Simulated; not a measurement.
# CH6AlClSi (SMILES [CH3][Al]([SiH3])[Cl]) at MP2/6-311G

Aim: a geometry optimisation of CH6AlClSi. 

Program for the calculation: unnamed code.

## Step 1: Starting point

The species is CH6AlClSi (10 atoms), typed as a singlet with charge 0. As SMILES, `[CH3][Al]([SiH3])[Cl]`. The coordinates come from a PBE0-D4/def2-TZVP relaxation. The run starts from this shape.

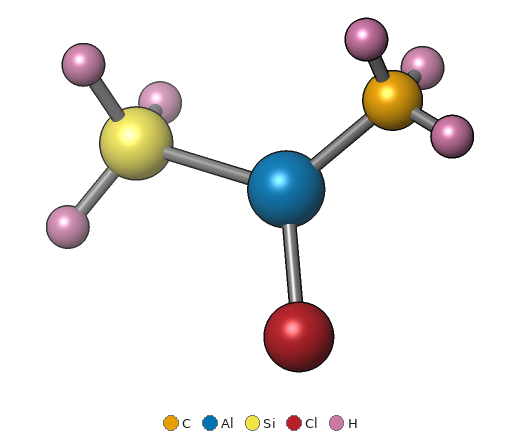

The structure, seen from a chosen angle (carbon amber, aluminium blue, silicon yellow, chlorine red, hydrogen pink).

## Step 2: A structure relaxation at MP2/6-311G

Input file run.yaml:

```yaml
crystal:
  periodic: [false, false, false]
  atoms:
    - {symbol: C, position_ang: [-0.815000, 1.561200, -0.814500]}
    - {symbol: Al, position_ang: [-0.495100, -0.327300, -0.493100]}
    - {symbol: Si, position_ang: [1.130500, -1.218900, 1.108400]}
    - {symbol: Cl, position_ang: [-1.617300, -1.735900, -1.593600]}
    - {symbol: H, position_ang: [0.104300, 2.056700, -1.143700]}
    - {symbol: H, position_ang: [-1.125600, 2.061900, 0.108500]}
    - {symbol: H, position_ang: [-1.584300, 1.729400, -1.570900]}
    - {symbol: H, position_ang: [1.154600, -2.706100, 1.141200]}
    - {symbol: H, position_ang: [0.826800, -0.730800, 2.485300]}
    - {symbol: H, position_ang: [2.504200, -0.741300, 0.775200]}
basis:
  gaussian:
    orbitals: 6-311G.json
hamiltonian:
  pseudopotentials: {relativity: none}
correlation:
  method: mp2
relax:
  max_steps: 60
output: {orbitals: {seedname: orbitals}}
```

The basis set 6-311G is read from a file made from the Basis Set Exchange's data (not shown).

The run is started by

```
$ dft run run.yaml --threads 1 --pin off --max-ram 2610MiB --events-out events.jsonl --progress --plain --runs-dir runs
```

The log of the run:

```text
Warning: RAYON_NUM_THREADS=1 ignored (pool sized by the plan → 1); use --threads N
The last accepted step is kept in runs//last_step.txt (removed where the run ends without a failure and the disk answers)
[... 20 lines left out ...]
16 core orbitals not correlated: weight in the atoms' cores, before any rotation towards them, 1.000 or more for the frozen orbitals, at most 0.000 for the correlated occupied ones
[... 24 lines left out ...]
16 core orbitals not correlated: weight in the atoms' cores, before any rotation towards them, 1.000 or more for the frozen orbitals, at most 0.000 for the correlated occupied ones
[... 23 lines left out ...]
Dipole moment:     0.298279     0.532383     0.291903 e Å
Checks for a lower state left out: cluster_reference
```

It took 55 s on 1 thread of Intel Xeon at 2.50GHz (Skylake/Cascade Lake), shared host.

Step by step:

| step | energy from the first frame kept (eV) | largest force (eV/Å) |
| --- | --- | --- |
| 1 | 0.0000 | 1.5782 |
| 2 | -0.0899 | 0.4027 |
| 3 | -0.0977 | 0.0610 |
| 4 | -0.0974 | 0.0685 |
| 5 | -0.0989 | 0.0119 |

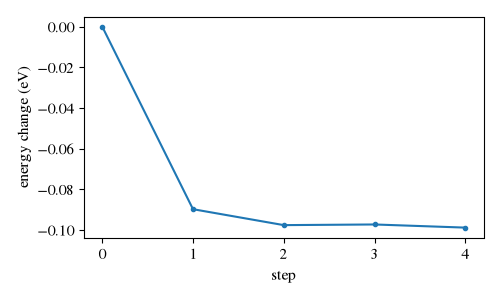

Energy along the run.

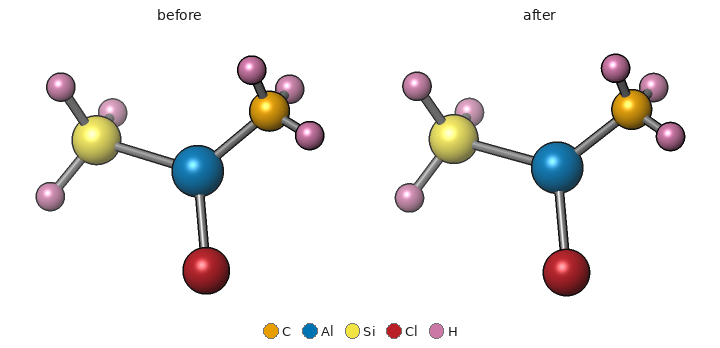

Before and after, at one scale.

After the run. Bond lengths: C1–Al2 1.970 Å, Al2–Si3 2.483 Å, Al2–Cl4 2.224 Å, C1–H5 1.099 Å, C1–H6 1.099 Å, C1–H7 1.096 Å, Si3–H8 1.498 Å, Si3–H9 1.502 Å, Si3–H10 1.502 Å. Some angles: C1–Al2–Si3 128.3°, C1–Al2–Cl4 116.2°, Si3–Al2–Cl4 115.5°, Al2–C1–H5 111.1°, Al2–C1–H6 111.1°, Al2–C1–H7 111.2°, Al2–Si3–H8 111.6°, Al2–Si3–H9 110.1°, Al2–Si3–H10 110.1°, H5–C1–H6 106.9°.

## Step 3: Results

Level: MP2/6-311G, 16 core orbitals frozen.

| quantity | value |
| --- | --- |
| total energy at the end | -1031.96148 Eh |
| dipole moment (correlated density) | 3.25 D |
| HOMO energy (Hartree–Fock orbitals) | -10.36 eV |
| LUMO energy (Hartree–Fock orbitals) | 0.71 eV |
| HOMO–LUMO gap (Hartree–Fock orbitals) | 11.07 eV |
| correlation energy (16 core orbitals frozen) | -242.8 mEh |

What this shows: At the final geometry: Bond lengths: C1–Al2 1.970 Å, Al2–Si3 2.483 Å, Al2–Cl4 2.224 Å, C1–H5 1.099 Å, C1–H6 1.099 Å, C1–H7 1.096 Å, Si3–H8 1.498 Å, Si3–H9 1.502 Å, Si3–H10 1.502 Å. Some angles: C1–Al2–Si3 128.3°, C1–Al2–Cl4 116.2°, Si3–Al2–Cl4 115.5°, Al2–C1–H5 111.1°, Al2–C1–H6 111.1°, Al2–C1–H7 111.2°, Al2–Si3–H8 111.6°, Al2–Si3–H9 110.1°, Al2–Si3–H10 110.1°, H5–C1–H6 106.9°. The optimisation took 4 steps and changed the energy by -0.099 eV. Mulliken charges run from -1.06 on C1 to +0.99 on Al2.
